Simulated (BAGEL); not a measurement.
# One shape, several levels: CH7NSi (SMILES CN[SiH3])

Aim: a comparison of 4 runs (B3LYP/6-31G*, B3LYP/def2-SVPD, PBE0/def2-SVPD, RI-MP2/def2-SVPD) of CH7NSi. 

The calculation is run with BAGEL 1.2.2.

20 further runs of the same task are left out: 20 set aside as unsound or not needed.

**1. The molecule**

CH7NSi has 10 atoms, charge 0, and is taken as a singlet. As SMILES, `CN[SiH3]`. The coordinates come from a PBE0-D4/def2-TZVP relaxation.

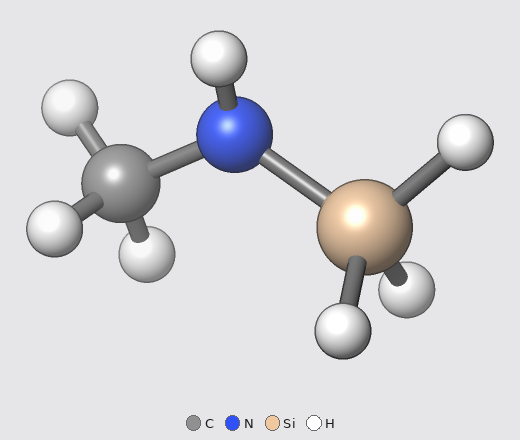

The structure, seen from a chosen angle (carbon grey, nitrogen blue, silicon light orange, hydrogen white).

**2. The energy at B3LYP/6-31G(d) (density fitting with qzvpp-jkfit, spherical functions) (run 1)**

The input, input.json:

```json
{ "bagel": [

{
  "title": "molecule",
  "basis": "6-31gs.json",
  "df_basis": "qzvpp-jkfit",
  "angstrom": "true",
  "geometry": [
    { "atom": "C", "xyz": [   -1.074200,    0.550900,   -0.686800 ] },
    { "atom": "N", "xyz": [    0.329000,    0.241400,   -0.516000 ] },
    { "atom": "Si", "xyz": [    0.929400,   -0.683100,    0.798800 ] },
    { "atom": "H", "xyz": [   -1.308100,    0.733100,   -1.739500 ] },
    { "atom": "H", "xyz": [   -1.677600,   -0.304000,   -0.369400 ] },
    { "atom": "H", "xyz": [   -1.409300,    1.422100,   -0.108200 ] },
    { "atom": "H", "xyz": [    0.946000,    0.922900,   -0.927500 ] },
    { "atom": "H", "xyz": [    0.210800,   -1.985700,    0.830700 ] },
    { "atom": "H", "xyz": [    0.753100,   -0.063800,    2.149000 ] },
    { "atom": "H", "xyz": [    2.383900,   -0.885000,    0.571800 ] }
  ]
},
{ "title": "ks", "xc_func": "b3lyp" },
{ "title": "print", "file": "orbitals.molden", "orbitals": "true" }

]}
```

The basis set 6-31G* is read from a file made from the Basis Set Exchange's data (not shown).

Launch:

```console
$ BAGEL_NUM_THREADS=1 BAGEL input.json > input.out
```

The log of the run:

```text
* using 1 threads per process

  ===============================================================
  ===============================================================

  *** Geometry ***

  { "atom" : "C", "xyz" : [     -2.029944,      1.041050,     -1.297864 ] },
  { "atom" : "N", "xyz" : [      0.621720,      0.456180,     -0.975099 ] },
  { "atom" : "Si", "xyz" : [      1.756311,     -1.290872,      1.509513 ] },
  { "atom" : "H", "xyz" : [     -2.471951,      1.385358,     -3.287179 ] },
  { "atom" : "H", "xyz" : [     -3.170205,     -0.574477,     -0.698065 ] },
  { "atom" : "H", "xyz" : [     -2.663191,      2.687380,     -0.204468 ] },
  { "atom" : "H", "xyz" : [      1.787681,      1.744028,     -1.752721 ] },
  { "atom" : "H", "xyz" : [      0.398354,     -3.752429,      1.569795 ] },
  { "atom" : "H", "xyz" : [      1.423153,     -0.120565,      4.061021 ] },
  { "atom" : "H", "xyz" : [      4.504918,     -1.672408,      1.080545 ] },

  Number of auxiliary basis functions:      406

  Since a DF basis is specified, we compute 2- and 3-index integrals:
    o Being stored without compression. Storage requirement is 0.012 GB

  Number of basis functions:       60
  Number of electrons      :       34

    * METHOD: MOLECULE                             0.15

  *** Kohn-Sham DFT ***

    * Removing 17544 points whose weight is below 1.00e-10
    * Grid points: 131516

  === Nuclear Repulsion ===
   116.4910924344

       - DIIS with orbital gradients will be used.

  === KS iteration (b3lyp / 6-31gs.json) ===
      0       -362.48391700          0.17088006           0.27
      1       -365.42147895          0.12771823           0.26
      2       -356.54935035          0.20973984           0.26
      3       -377.98065159          0.15398287           0.26
      4       -384.25832574          0.10039697           0.26
      5       -379.74705558          0.11646448           0.26
      6       -385.03857037          0.07896209           0.26
      7       -383.44227790          0.09023707           0.26
      8       -386.36003582          0.02845235           0.26
      9       -386.54627786          0.00677997           0.26
     10       -386.55968270          0.00348976           0.26
     11       -386.56259534          0.00063186           0.26
     12       -386.56268063          0.00018035           0.26
     13       -386.56268925          0.00004542           0.25
     14       -386.56268989          0.00000384           0.25
     15       -386.56268990          0.00000069           0.25
     16       -386.56268990          0.00000013           0.25
     17       -386.56268990          0.00000002           0.25
     18       -386.56268990          0.00000001           0.25
    * SCF iteration converged.

    * Permanent dipole moment:
           (    0.124978,    -0.417322,     0.234043) a.u.

    * METHOD: KS                                   5.53

    * METHOD: PRINT                                0.01

  ===============================================================
```

It took 6 s on 1 thread of Arm Neoverse V1, shared host; peak memory 0.38 GiB.

**3. The energy at B3LYP/def2-SVPD (density fitting with qzvpp-jkfit) (run 2)**

The input, calc.json:

```json
{ "bagel" : [

{
  "title" : "molecule",
  "basis" : "def2-svpd.json",
  "df_basis" : "qzvpp-jkfit",
  "angstrom" : true,
  "geometry" : [
    { "atom" : "C", "xyz" : [   -1.074200,    0.550900,   -0.686800 ] },
    { "atom" : "N", "xyz" : [    0.329000,    0.241400,   -0.516000 ] },
    { "atom" : "Si", "xyz" : [    0.929400,   -0.683100,    0.798800 ] },
    { "atom" : "H", "xyz" : [   -1.308100,    0.733100,   -1.739500 ] },
    { "atom" : "H", "xyz" : [   -1.677600,   -0.304000,   -0.369400 ] },
    { "atom" : "H", "xyz" : [   -1.409300,    1.422100,   -0.108200 ] },
    { "atom" : "H", "xyz" : [    0.946000,    0.922900,   -0.927500 ] },
    { "atom" : "H", "xyz" : [    0.210800,   -1.985700,    0.830700 ] },
    { "atom" : "H", "xyz" : [    0.753100,   -0.063800,    2.149000 ] },
    { "atom" : "H", "xyz" : [    2.383900,   -0.885000,    0.571800 ] }
  ]
},
{
  "title" : "ks",
  "xc_func" : "b3lyp"
},
{
  "title" : "print",
  "file" : "orbitals.molden",
  "orbitals" : true
}

]}
```

The basis set def2-SVPD is read from a file made from the Basis Set Exchange's data (not shown).

Launch:

```console
$ BAGEL_NUM_THREADS=1 BAGEL calc.json > calc.out
```

The log of the run:

```text
* using 1 threads per process

  ===============================================================
  ===============================================================

  *** Geometry ***

  { "atom" : "C", "xyz" : [     -2.029944,      1.041050,     -1.297864 ] },
  { "atom" : "N", "xyz" : [      0.621720,      0.456180,     -0.975099 ] },
  { "atom" : "Si", "xyz" : [      1.756311,     -1.290872,      1.509513 ] },
  { "atom" : "H", "xyz" : [     -2.471951,      1.385358,     -3.287179 ] },
  { "atom" : "H", "xyz" : [     -3.170205,     -0.574477,     -0.698065 ] },
  { "atom" : "H", "xyz" : [     -2.663191,      2.687380,     -0.204468 ] },
  { "atom" : "H", "xyz" : [      1.787681,      1.744028,     -1.752721 ] },
  { "atom" : "H", "xyz" : [      0.398354,     -3.752429,      1.569795 ] },
  { "atom" : "H", "xyz" : [      1.423153,     -0.120565,      4.061021 ] },
  { "atom" : "H", "xyz" : [      4.504918,     -1.672408,      1.080545 ] },

  Number of auxiliary basis functions:      406

  Since a DF basis is specified, we compute 2- and 3-index integrals:
    o Being stored without compression. Storage requirement is 0.047 GB

  Number of basis functions:      120
  Number of electrons      :       34

    * METHOD: MOLECULE                             0.20

  *** Kohn-Sham DFT ***

    * Removing 17544 points whose weight is below 1.00e-10
    * Grid points: 131516

  === Nuclear Repulsion ===
   116.4910924344

       - DIIS with orbital gradients will be used.

  === KS iteration (b3lyp / def2-svpd.json) ===
      0       -360.73159835          0.09987808           0.51
      1       -353.65373046          0.11621062           0.49
      2       -359.22494110          0.11593600           0.49
      3       -383.37535815          0.06601054           0.49
      4       -386.09712978          0.02588355           0.49
      5       -386.30082436          0.01544703           0.49
      6       -386.35835091          0.01183239           0.49
      7       -386.42058613          0.00558953           0.49
      8       -386.43559560          0.00157690           0.49
      9       -386.43664377          0.00047123           0.49
     10       -386.43674246          0.00004529           0.49
     11       -386.43674326          0.00001497           0.49
     12       -386.43674337          0.00000089           0.50
     13       -386.43674337          0.00000026           0.49
     14       -386.43674337          0.00000022           0.49
     15       -386.43674337          0.00000004           0.49
     16       -386.43674337          0.00000001           0.49
    * SCF iteration converged.

    * Permanent dipole moment:
           (    0.141028,    -0.390119,     0.232863) a.u.

    * METHOD: KS                                   9.28

    * METHOD: PRINT                                0.04

  ===============================================================
```

It took 9.9 s on 1 thread of Arm Neoverse V1, shared host; peak memory 0.69 GiB.

Run 3 isn't shown in full; the table further down has it.

**4. A single-point energy at RI-MP2/def2-SVPD (density fitting with qzvpp-jkfit) (run 4)**

The input, mp2.json:

```json
{ "bagel": [

{
  "title": "molecule",
  "basis": "def2-svpd.json",
  "df_basis": "qzvpp-jkfit",
  "angstrom": true,
  "geometry": [
    { "atom": "C", "xyz": [      -1.074200,       0.550900,      -0.686800 ] },
    { "atom": "N", "xyz": [       0.329000,       0.241400,      -0.516000 ] },
    { "atom": "Si", "xyz": [       0.929400,      -0.683100,       0.798800 ] },
    { "atom": "H", "xyz": [      -1.308100,       0.733100,      -1.739500 ] },
    { "atom": "H", "xyz": [      -1.677600,      -0.304000,      -0.369400 ] },
    { "atom": "H", "xyz": [      -1.409300,       1.422100,      -0.108200 ] },
    { "atom": "H", "xyz": [       0.946000,       0.922900,      -0.927500 ] },
    { "atom": "H", "xyz": [       0.210800,      -1.985700,       0.830700 ] },
    { "atom": "H", "xyz": [       0.753100,      -0.063800,       2.149000 ] },
    { "atom": "H", "xyz": [       2.383900,      -0.885000,       0.571800 ] }
  ]
},

{ "title": "hf" },

{ "title": "mp2", "ncore": 7 }

]}
```

The basis set def2-SVPD is read from a file made from the Basis Set Exchange's data (not shown).

Launch:

```console
$ BAGEL_NUM_THREADS=1 BAGEL mp2.json > mp2.out
```

The log of the run:

```text
* using 1 threads per process

  ===============================================================
  ===============================================================

  *** Geometry ***

  { "atom" : "C", "xyz" : [     -2.029944,      1.041050,     -1.297864 ] },
  { "atom" : "N", "xyz" : [      0.621720,      0.456180,     -0.975099 ] },
  { "atom" : "Si", "xyz" : [      1.756311,     -1.290872,      1.509513 ] },
[... 6 lines of this table left out ...]
  { "atom" : "H", "xyz" : [      4.504918,     -1.672408,      1.080545 ] },

  Number of auxiliary basis functions:      406

  Since a DF basis is specified, we compute 2- and 3-index integrals:
    o Being stored without compression. Storage requirement is 0.047 GB

  Number of basis functions:      120
  Number of electrons      :       34

    * METHOD: MOLECULE                             0.20

  *** RHF ***

  === Nuclear Repulsion ===
   116.4910924344

      * DIIS with orbital gradients will be used.

  === RHF iteration (def2-svpd.json) ===
      0       -385.02884888          0.01424903           0.06
      1       -385.13925843          0.00904732           0.06
      2       -385.17646156          0.00142308           0.06
[... 9 lines of this table left out ...]
     12       -385.17825203          0.00000000           0.06
    * SCF iteration converged.

    * Permanent dipole moment:
           (    0.140342,    -0.404166,     0.209903) a.u.

    * METHOD: HF                                   0.95

  *** RHF ***

  === Nuclear Repulsion ===
   116.4910924344

      * DIIS with orbital gradients will be used.

  === RHF iteration (def2-svpd.json) ===
      0       -385.17825203          0.00000000           0.06
    * SCF iteration converged.

    * Permanent dipole moment:
           (    0.140342,    -0.404166,     0.209903) a.u.

  === DF-MP2 calculation ===

    * freezing 7 orbitals
    * 3-index integral transformation done
    * assembly done

      MP2 correlation energy:   -0.4430937879      0.05

      MP2 total energy:       -385.6213458173

    * METHOD: MP2                                  0.19

  ===============================================================
```

Run time: 1.5 s. Hardware: 1 thread of Arm Neoverse V1, shared host; peak memory 0.14 GiB.

**5. The series**

| run | level | frozen core orbitals | energy (Eh) | dipole moment (D) | HOMO energy (eV) | LUMO energy (eV) | wall time |
| --- | --- | --- | --- | --- | --- | --- | --- |
| 1 | B3LYP/6-31G* (density fitting with qzvpp-jkfit, spherical functions) | – | -386.562690 | 1.26 | -6.26 | 0.87 | 6 s |
| 2 | B3LYP/def2-SVPD (density fitting with qzvpp-jkfit) | – | -386.436743 | 1.21 | -6.58 | 0.10 | 9.9 s |
| 3 | PBE0/def2-SVPD (density fitting with qzvpp-jkfit) | – | -386.169376 | 1.22 | -6.80 | 0.37 | 9.6 s |
| 4 | RI-MP2/def2-SVPD (density fitting with qzvpp-jkfit) | 7 | -385.621346 | – | – | – | 1.5 s |

**6. Summary of results**

| quantity | value |
| --- | --- |
| run 4: total energy | -385.62135 Eh |
| run 4: correlation energy (7 core orbitals frozen) | -443.1 mEh |

In words: Over runs 1, 2, 3 the dipole moment (its size) runs from 1.21 D (B3LYP/def2-SVPD) to 1.26 D (B3LYP/6-31G*). Over runs 1, 2, 3 the HOMO–LUMO gap runs from 6.68 eV (B3LYP/def2-SVPD) to 7.17 eV (PBE0/def2-SVPD). Totals of different functionals can't be ranked against each other. All runs together took 27 s, the longest 9.9 s.
